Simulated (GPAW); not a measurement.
# 1T-IrS2 monolayer: work function by functional and basis

Aim: the work function of both faces of 1T-IrS2 monolayer, and its spread over functionals and bases.

Main program and level: GPAW 26.7.0; GPAW, PAW setups; layer in a repeated cell with vacuum, relaxation of atoms and in-plane cell, in the first sound run; inputs show where later runs differ.

### Step 1. The structure

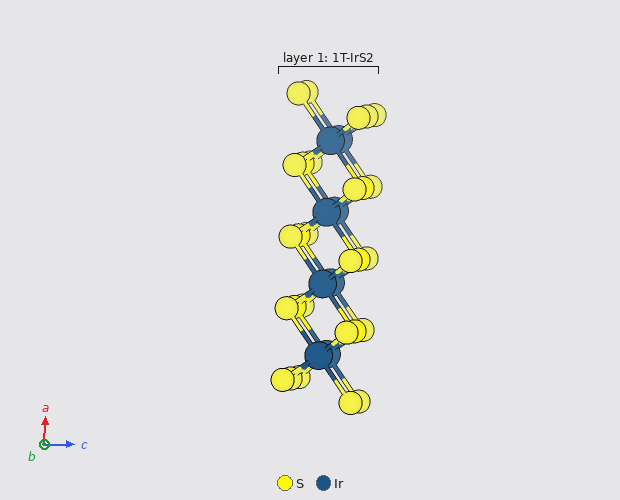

Start, viewed from the side, with the c axis across the page; sulfur yellow, iridium blue. 3×1×1 cells are drawn. Some periodic images of atoms are drawn too.

The cell holds 3 atoms: 2 S and 1 Ir. Its edges and angles: a = 3.352 Å, b = 3.352 Å, c = 20.628 Å, α = 90.0°, β = 90.0°, γ = 120.0°. Vacuum lies along c.

### Step 2. Relaxing the atoms

The atoms are relaxed first, since the surface dipole, and with it the work function, follows the positions of the outer layers.

run.py reads:

```python
import json
import numpy as np
from ase import Atoms
from ase.filters import FrechetCellFilter
from ase.optimize import BFGS
from gpaw import GPAW, PW

slab = Atoms(
    ['S', 'Ir', 'S'],
    positions=[
        [1.67585, 0.96755, 9.00000],
        [0.00000, 0.00000, 10.31388],
        [-0.00000, 1.93511, 11.62776]],
    cell=[[3.35171, 0.0, 0.0], [-1.67585, 2.90266, 0.0], [0.0, 0.0, 20.6278]],
    pbc=[True, True, True])

slab.calc = GPAW(mode=PW(600), xc='PBE', kpts={'size': (9, 9, 1), 'gamma': True},
                 occupations={'name': 'fermi-dirac', 'width': 0.05}, nbands='160%',
                 convergence={'density': 1e-05}, maxiter=200,
                 symmetry={'tolerance': 1e-3}, txt='slab.txt')
result = {}
# The in-plane cell is free; stress needs a cell that repeats along all three vectors
path = []
opt = BFGS(FrechetCellFilter(slab, mask=[1, 1, 0, 0, 0, 1]), maxstep=0.2)
opt.attach(lambda: path.append((slab.get_potential_energy(), slab.positions.tolist(), slab.get_forces().tolist())))
result['relaxed'] = bool(opt.run(fmax=0.02, steps=45))
result['path'] = path
result['cell'] = slab.cell.tolist()
print('in-plane lattice', slab.cell.cellpar().round(4)[[0, 1, 5]])
energy = slab.get_potential_energy()
fermi = slab.calc.get_fermi_level()
v = slab.calc.get_electrostatic_potential().mean((0, 1)) - fermi
n = slab.calc.get_pseudo_density().mean((0, 1))
L = slab.cell[2, 2]
z = np.arange(len(v)) * L / len(v)
low, high = slab.positions[:, 2].min(), slab.positions[:, 2].max()
below, above = np.interp([low - 6.8, high + 6.8], z, v)
slopes = [np.interp(x, z, np.gradient(v, z)) for x in (low - 6.8, high + 6.8)]
eps = np.array([[slab.calc.get_eigenvalues(k, s) for k in range(len(slab.calc.get_ibz_k_points()))]
                for s in range(slab.calc.get_number_of_spins())]) - fermi
top, bottom = eps[eps < 0].max(), eps[eps > 0].min()
dipole = slab.get_dipole_moment()[2]
print(f'energy {energy:.4f} eV, Fermi level {fermi:.4f} eV, dipole {dipole:.5f} e A')
print(f'potential 6.8 A off the faces, from the Fermi level: lower {below:.4f} eV, upper {above:.4f} eV')
print(f'slope of the potential there: lower {slopes[0]:.5f}, upper {slopes[1]:.5f} eV/A')
print(f'nearest levels on the mesh: {top:.4f} and {bottom:.4f} eV')
print('magnetic moment', round(slab.get_magnetic_moment(), 3))
result.update(energy=energy, fermi=fermi, dipole=dipole, below=below, above=above, slopes=slopes, edges=[top, bottom],
              z=z.tolist(), v=v.tolist(), n=n.tolist(), positions=slab.positions.tolist(),
              forces=slab.get_forces(apply_constraint=False).tolist(), moments=slab.get_magnetic_moments().tolist())
json.dump(result, open('result.json', 'w'))
```

Run with:

```
$ OMP_NUM_THREADS=1 OPENBLAS_NUM_THREADS=1 python run.py
```

The program printed:

```text
Step          Energy          fmax
BFGS:    0      -18.006280        1.660768
BFGS:    1      -18.077047        1.235868
BFGS:    2      -18.176400        0.683331
BFGS:    3      -18.196983        0.748629
BFGS:    4      -18.245614        0.663147
BFGS:    5      -18.272840        0.385310
BFGS:    6      -18.285528        0.097526
BFGS:    7      -18.286014        0.008619
in-plane lattice [  3.5625   3.5625 120.    ]
energy -18.2733 eV, Fermi level -2.7354 eV, dipole -0.00035 e A
potential 6.8 A off the faces, from the Fermi level: lower 5.8658 eV, upper 5.8673 eV
slope of the potential there: lower -0.00033, upper -0.00031 eV/A
nearest levels on the mesh: -0.0317 and 0.1061 eV
magnetic moment 0.0
```

Elapsed: 4.8 min, on 1 thread of Arm Neoverse V1, shared host; peak memory 0.34 GiB.

This step gave:

| Item | Value |
| --- | --- |
| dipole along the normal | -3.45e-4 e·Å |
| levels nearest the Fermi level on the mesh | -0.03170, 0.1061 eV from the Fermi level |

Table of electrostatic potential energy of an electron (without an applied field's), less the Fermi level, planar mean by z:

```csv
z (Å),"electrostatic potential energy of an electron (without an applied field's), less the Fermi level, planar mean (eV)"
0,5.87
1,5.87
2,5.87
3,5.87
4,5.87
5,5.86
6,5.86
7,5.81
8,4.61
9,-13.0
10,-13.4
11,-9.16
12,-2.55
13,5.48
14,5.85
15,5.87
16,5.87
17,5.87
18,5.87
19,5.87
20,5.87
```

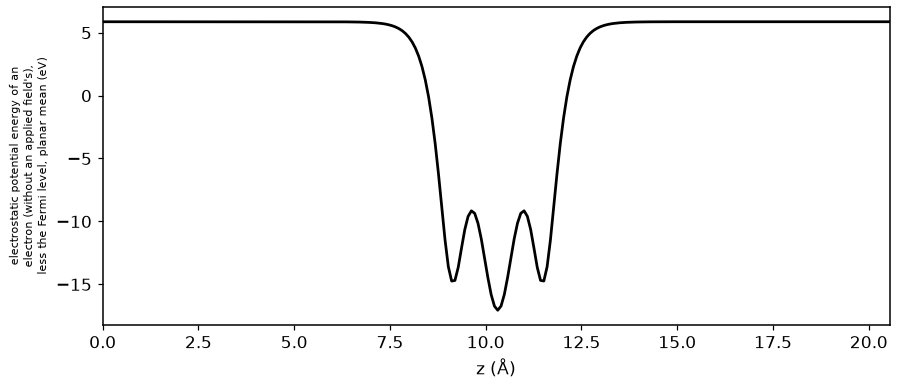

Electrostatic potential energy of an electron (without an applied field's), less the Fermi level, planar mean, plotted against z.

Table of pseudo valence density, planar mean by z:

```csv
z (Å),"pseudo valence density, planar mean (e/Å³)"
6,1.4e-4
8,0.0698
10,1.01
12,0.299
14,9.5e-4
16,2.5e-6
```

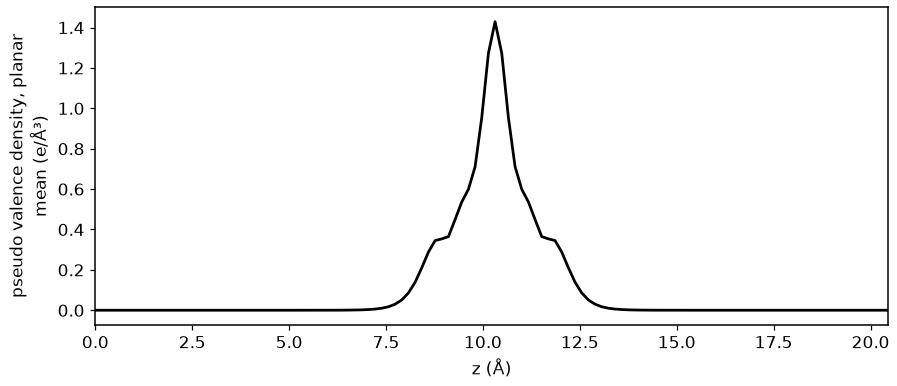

Pseudo valence density, planar mean, plotted against z.

The relaxation lowered the energy of the cell by 0.293 eV (energies extrapolated to zero smearing; the optimiser's log prints free energies). The largest force left on a free atom is 0.0029 eV/Å.

### Step 3. Plane waves, PBE

The work function is the vacuum plateau of the electrostatic potential less the Fermi level; a dipole layer lets the two faces have plateaus of their own.

This step: GPAW, PAW setups; slab in vacuum (GPAW 26.7.0).

The cell differs from the one that the last finished run ended in (c 20.628 → 20.388 Å).

Edit run.py of step 2 so:

```diff
@@ -3,4 +3,2 @@
 from ase import Atoms
-from ase.filters import FrechetCellFilter
-from ase.optimize import BFGS
 from gpaw import GPAW, PW
@@ -10,21 +8,14 @@
     positions=[
-        [1.67585, 0.96755, 9.00000],
-        [0.00000, 0.00000, 10.31388],
-        [-0.00000, 1.93511, 11.62776]],
-    cell=[[3.35171, 0.0, 0.0], [-1.67585, 2.90266, 0.0], [0.0, 0.0, 20.6278]],
-    pbc=[True, True, True])
+        [1.78125, 1.02840, 9.00000],
+        [0.00000, 0.00000, 10.19387],
+        [-0.00000, 2.05681, 11.38774]],
+    cell=[[3.56251, -0.0, 0.0], [-1.78125, 3.08522, 0.0], [0.0, 0.0, 20.3877]],
+    pbc=[True, True, False])
 
-slab.calc = GPAW(mode=PW(600), xc='PBE', kpts={'size': (9, 9, 1), 'gamma': True},
+slab.calc = GPAW(mode=PW(400), xc='PBE', kpts={'size': (9, 9, 1), 'gamma': True},
                  occupations={'name': 'fermi-dirac', 'width': 0.05}, nbands='160%',
                  convergence={'density': 1e-05}, maxiter=200,
+                 poissonsolver={'dipolelayer': 'xy'},
                  symmetry={'tolerance': 1e-3}, txt='slab.txt')
 result = {}
-# The in-plane cell is free; stress needs a cell that repeats along all three vectors
-path = []
-opt = BFGS(FrechetCellFilter(slab, mask=[1, 1, 0, 0, 0, 1]), maxstep=0.2)
-opt.attach(lambda: path.append((slab.get_potential_energy(), slab.positions.tolist(), slab.get_forces().tolist())))
-result['relaxed'] = bool(opt.run(fmax=0.02, steps=45))
-result['path'] = path
-result['cell'] = slab.cell.tolist()
-print('in-plane lattice', slab.cell.cellpar().round(4)[[0, 1, 5]])
 energy = slab.get_potential_energy()
```

The program printed:

```text
energy -18.2071 eV, Fermi level -2.6999 eV, dipole 0.00045 e A
potential 6.8 A off the faces, from the Fermi level: lower 5.8716 eV, upper 5.8650 eV
slope of the potential there: lower -0.00004, upper 0.00004 eV/A
nearest levels on the mesh: -0.0317 and 0.1061 eV
magnetic moment 0.0
```

Wall time 29 s (1 thread); peak memory 0.19 GiB.

Numbers from this step:

```
dipole along the normal                    : 4.52e-4 e·Å
levels nearest the Fermi level on the mesh : -0.03166, 0.1061 eV from the Fermi level
upper work function                        : 5.865 eV
lower work function                        : 5.872 eV
```

The electrostatic potential energy of an electron (without an applied field's), less the Fermi level, planar mean by z:

```csv
z (Å),"electrostatic potential energy of an electron (without an applied field's), less the Fermi level, planar mean (eV)"
0,5.87
2,5.87
4,5.87
6,5.87
8,4.03
10,-15.4
12,-0.0846
14,5.85
16,5.86
18,5.86
20,5.87
```

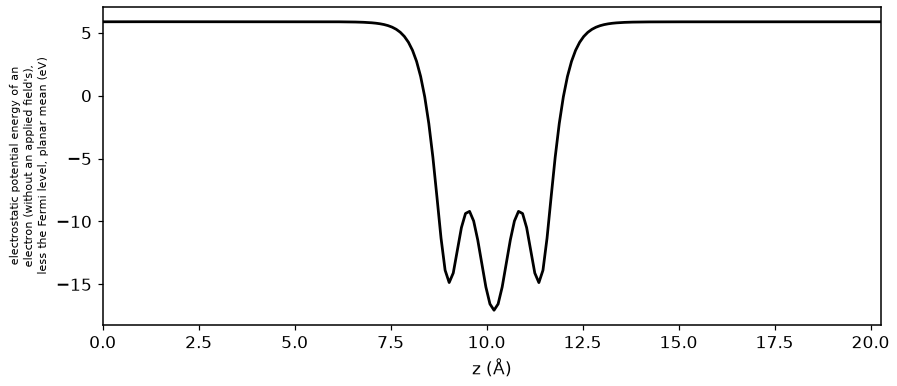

Electrostatic potential energy of an electron (without an applied field's), less the Fermi level, planar mean, plotted against z.

Pseudo valence density, planar mean against z:

```csv
z (Å),"pseudo valence density, planar mean (e/Å³)"
4,0
6,2.1e-4
8,0.0999
10,1.22
12,0.248
14,6.5e-4
16,1.9e-6
```

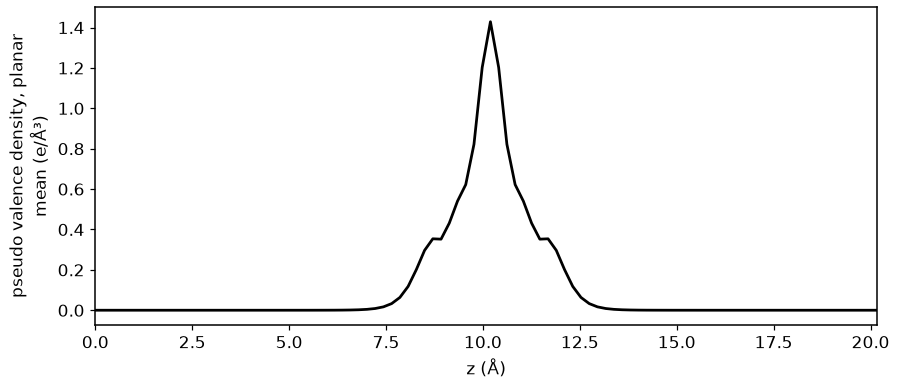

Pseudo valence density, planar mean against z.

The potential is flat to 3.6e-5 eV/Å where it is read, so the vacuum is wide enough.

### Step 4. Self-consistent run: xc = "RPBE"

The same geometry under RPBE, to see how far the functional moves the levels against the vacuum.

Edit run.py of step 3 so:

```diff
@@ -14,3 +14,3 @@
 
-slab.calc = GPAW(mode=PW(400), xc='PBE', kpts={'size': (9, 9, 1), 'gamma': True},
+slab.calc = GPAW(mode=PW(400), xc='RPBE', kpts={'size': (9, 9, 1), 'gamma': True},
                  occupations={'name': 'fermi-dirac', 'width': 0.05}, nbands='160%',
```

The program printed:

```text
energy -17.0198 eV, Fermi level -2.6264 eV, dipole 0.00045 e A
potential 6.8 A off the faces, from the Fermi level: lower 5.7984 eV, upper 5.7918 eV
slope of the potential there: lower -0.00004, upper 0.00004 eV/A
nearest levels on the mesh: -0.0324 and 0.1071 eV
magnetic moment 0.0
```

Run time: 29 s. Hardware: 1 thread; peak memory 0.19 GiB.

Numbers from this step:

```yaml
levels_nearest_the_fermi_level_on_the_mesh: -0.03240, 0.1071 eV from the Fermi level
upper_work_function: 5.792 eV
lower_work_function: 5.798 eV
```

The electrostatic potential energy of an electron (without an applied field's), less the Fermi level, planar mean by z:

```csv
z (Å),"electrostatic potential energy of an electron (without an applied field's), less the Fermi level, planar mean (eV)"
0,5.80
2,5.80
4,5.80
6,5.79
8,3.95
10,-15.5
12,-0.157
14,5.78
16,5.79
18,5.79
20,5.79
```

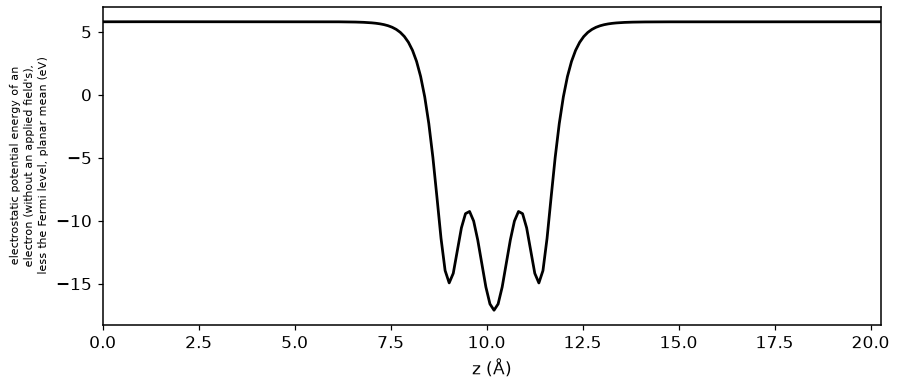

Electrostatic potential energy of an electron (without an applied field's), less the Fermi level, planar mean against z.

The pseudo valence density, planar mean by z:

```csv
z (Å),"pseudo valence density, planar mean (e/Å³)"
5,1.2e-5
6,2.2e-4
7,0.00429
8,0.0999
9,0.381
10,1.22
11,0.557
12,0.249
13,0.0148
14,6.8e-4
15,3.7e-5
```

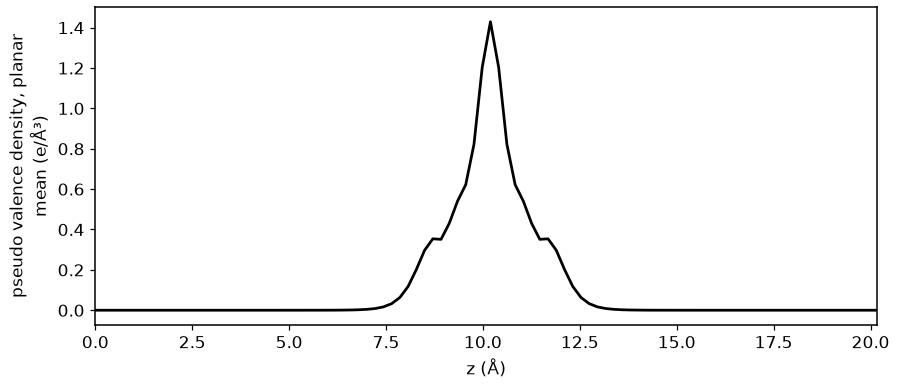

Pseudo valence density, planar mean, plotted against z.

Force by atom:

```csv
atom,x (eV/Å),y (eV/Å),z (eV/Å),size
S1,0.000,0.000,-0.234,0.234
Ir2,0.000,0.000,0.000,0.000
S3,0.000,0.000,0.234,0.234
```

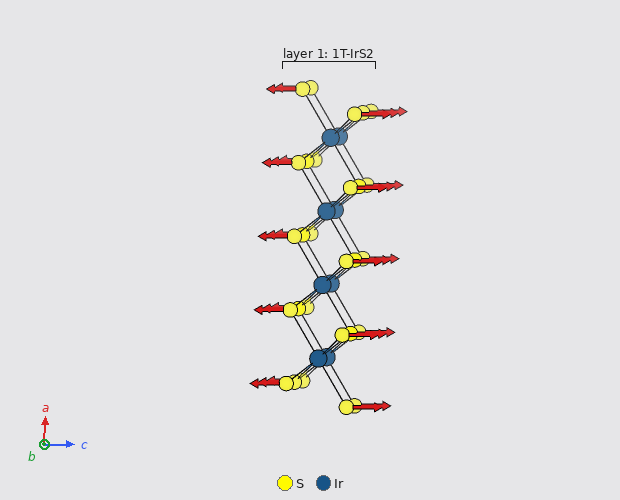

Force as arrows, the longest 0.234 eV/Å. 3×1×1 cells are drawn. Some periodic images of atoms are drawn too.

The upper face's work function is 5.792 eV, against 5.865 eV in the first plane-wave PBE run at this geometry.

### Step 5. Self-consistent run: xc = "LDA"

The same geometry under LDA, to see how far the functional moves the levels against the vacuum.

Edit run.py of step 4 so:

```diff
@@ -14,3 +14,3 @@
 
-slab.calc = GPAW(mode=PW(400), xc='RPBE', kpts={'size': (9, 9, 1), 'gamma': True},
+slab.calc = GPAW(mode=PW(400), xc='LDA', kpts={'size': (9, 9, 1), 'gamma': True},
                  occupations={'name': 'fermi-dirac', 'width': 0.05}, nbands='160%',
```

The program printed:

```text
energy -20.7762 eV, Fermi level -2.9068 eV, dipole 0.00045 e A
potential 6.8 A off the faces, from the Fermi level: lower 6.0728 eV, upper 6.0662 eV
slope of the potential there: lower -0.00004, upper 0.00004 eV/A
nearest levels on the mesh: -0.0302 and 0.1052 eV
magnetic moment 0.0
```

The job ended after 26 s (1 thread; peak memory 0.18 GiB).

Numbers from this step:

* dipole along the normal: 4.51e-4 e·Å
* levels nearest the Fermi level on the mesh: -0.03024, 0.1052 eV from the Fermi level
* upper work function: 6.066 eV
* lower work function: 6.073 eV

The upper face's work function is 6.066 eV, against 5.865 eV in the first plane-wave PBE run at this geometry.

### Step 6. OptPBE vdW: xc = "optPBE-vdW"

The same geometry under optPBE-vdW, to see how far the functional moves the levels against the vacuum (the van der Waals functionals take revPBE setups).

Edit run.py of step 5 so:

```diff
@@ -14,3 +14,3 @@
 
-slab.calc = GPAW(mode=PW(400), xc='LDA', kpts={'size': (9, 9, 1), 'gamma': True},
+slab.calc = GPAW(mode=PW(400), xc='optPBE-vdW', kpts={'size': (9, 9, 1), 'gamma': True},
                  occupations={'name': 'fermi-dirac', 'width': 0.05}, nbands='160%',
```

The program printed:

```text
energy -45.4094 eV, Fermi level -2.8996 eV, dipole 0.00045 e A
potential 6.8 A off the faces, from the Fermi level: lower 6.1154 eV, upper 6.1087 eV
slope of the potential there: lower -0.00004, upper 0.00004 eV/A
nearest levels on the mesh: -0.0304 and 0.0989 eV
magnetic moment 0.0
```

It took 39 s on 1 thread; peak memory 0.35 GiB.

This step gave:

```yaml
dipole_along_the_normal: 4.52e-4 e·Å
levels_nearest_the_fermi_level_on_the_mesh: -0.03037, 0.09886 eV from the Fermi level
upper_work_function: 6.109 eV
lower_work_function: 6.115 eV
```

Table of electrostatic potential energy of an electron (without an applied field's), less the Fermi level, planar mean by z:

```csv
z (Å),"electrostatic potential energy of an electron (without an applied field's), less the Fermi level, planar mean (eV)"
0,6.11
2,6.12
4,6.12
6,6.11
8,4.17
10,-15.4
12,0.0151
14,6.09
16,6.11
18,6.11
20,6.11
```

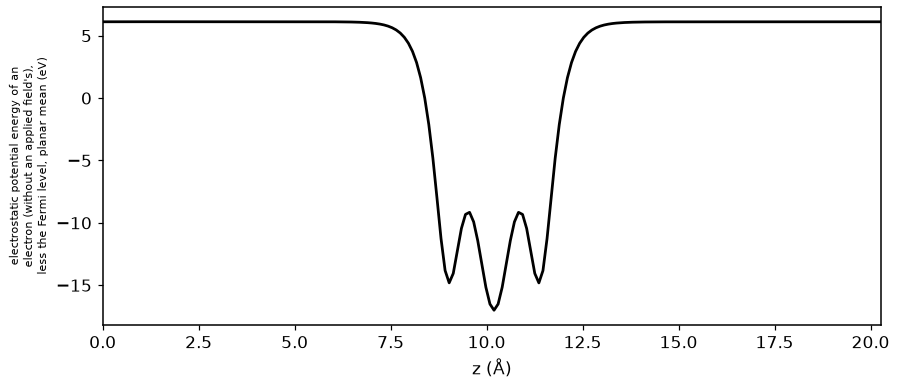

Electrostatic potential energy of an electron (without an applied field's), less the Fermi level, planar mean against z.

The upper face's work function is 6.109 eV, against 5.865 eV in the first plane-wave PBE run at this geometry.

### Step 7. Self-consistent run: xc = "vdW-DF2"

The same geometry under vdW-DF2, to see how far the functional moves the levels against the vacuum (the van der Waals functionals take revPBE setups).

Edit run.py of step 6 so:

```diff
@@ -14,3 +14,3 @@
 
-slab.calc = GPAW(mode=PW(400), xc='optPBE-vdW', kpts={'size': (9, 9, 1), 'gamma': True},
+slab.calc = GPAW(mode=PW(400), xc='vdW-DF2', kpts={'size': (9, 9, 1), 'gamma': True},
                  occupations={'name': 'fermi-dirac', 'width': 0.05}, nbands='160%',
```

The program printed:

```text
energy -228.0342 eV, Fermi level -2.9994 eV, dipole 0.00045 e A
potential 6.8 A off the faces, from the Fermi level: lower 6.2627 eV, upper 6.2561 eV
slope of the potential there: lower -0.00004, upper 0.00004 eV/A
nearest levels on the mesh: -0.0248 and 0.0858 eV
magnetic moment 0.0
```

Elapsed: 37 s, on 1 thread; peak memory 0.35 GiB.

Numbers from this step:

```yaml
levels_nearest_the_fermi_level_on_the_mesh: -0.02479, 0.08577 eV from the Fermi level
upper_work_function: 6.256 eV
lower_work_function: 6.263 eV
```

Electrostatic potential energy of an electron (without an applied field's), less the Fermi level, planar mean against z:

```csv
z (Å),"electrostatic potential energy of an electron (without an applied field's), less the Fermi level, planar mean (eV)"
0,6.26
2,6.26
4,6.26
6,6.26
8,4.26
10,-15.6
12,0.0638
14,6.24
16,6.26
18,6.26
20,6.26
```

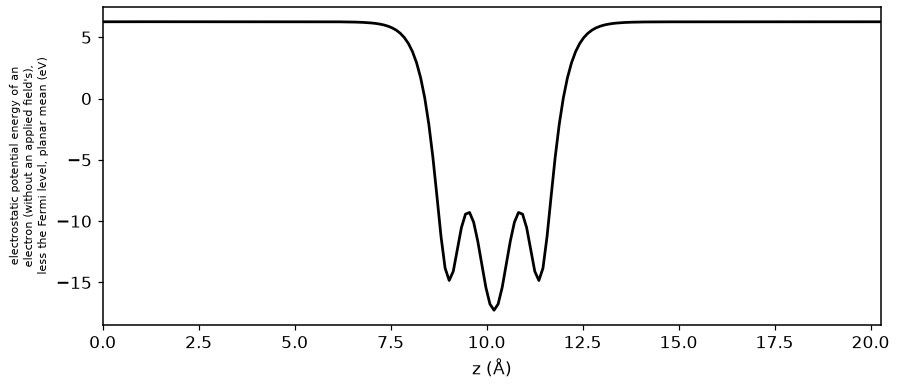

Electrostatic potential energy of an electron (without an applied field's), less the Fermi level, planar mean, plotted against z.

The upper face's work function is 6.256 eV, against 5.865 eV in the first plane-wave PBE run at this geometry.

[end of part 1 of 2]

[Logs are printed without paths, hosts, clocks, repeated set-up lines and the standing remarks that a program may print on its own settings, such as how far it seeks lower states.]

[Hosts, paths, dates, database ids (printed as entryN), source tags and the programs' standing remarks are cut or masked in the printed files.]
